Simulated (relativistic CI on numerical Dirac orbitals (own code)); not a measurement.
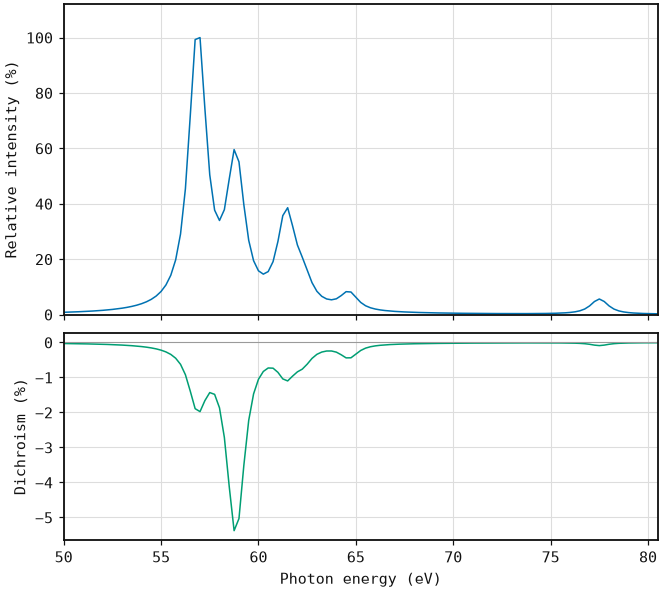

O₂,₃ X-ray absorption of Au³⁺, [Xe] 4f¹⁴ 5d⁸, in a field of Td symmetry with 10Dq = −22,700 cm⁻¹. Multiplet model: relativistic Dirac–Coulomb–Breit theory, one configuration a step, Slater integrals scaled by 0.8, 300 K, Voigt broadening (Lorentzian 1 eV, Gaussian 0.3 eV full widths), computed with a radial Dirac CI code. Dichroism is for the ground state at zero temperature, magnetised by an exchange field of 10 meV on Sz.

Question: Describe the spectrum.

Answer: The main maxima lie at 56.9 eV (100), 58.8 eV (60), 61.5 eV (39) and 64.6 eV (8), heights in % of the largest; the centroid is at 59.1 eV. The ground state has S = 0.98. The circular dichroism (Δm = −1 less Δm = +1) is largest at 58.8 eV, −5 % of the isotropic maximum. The magnetised ground state has ⟨Lz⟩ = −0.06 and ⟨Sz⟩ = −0.03.

Limits of the model: free-ion energies, so absolute edge positions are off by a few eV from solids; core and valence shell share one n, so the strongest features autoionise and are far broader and can lie several eV off in experiment.
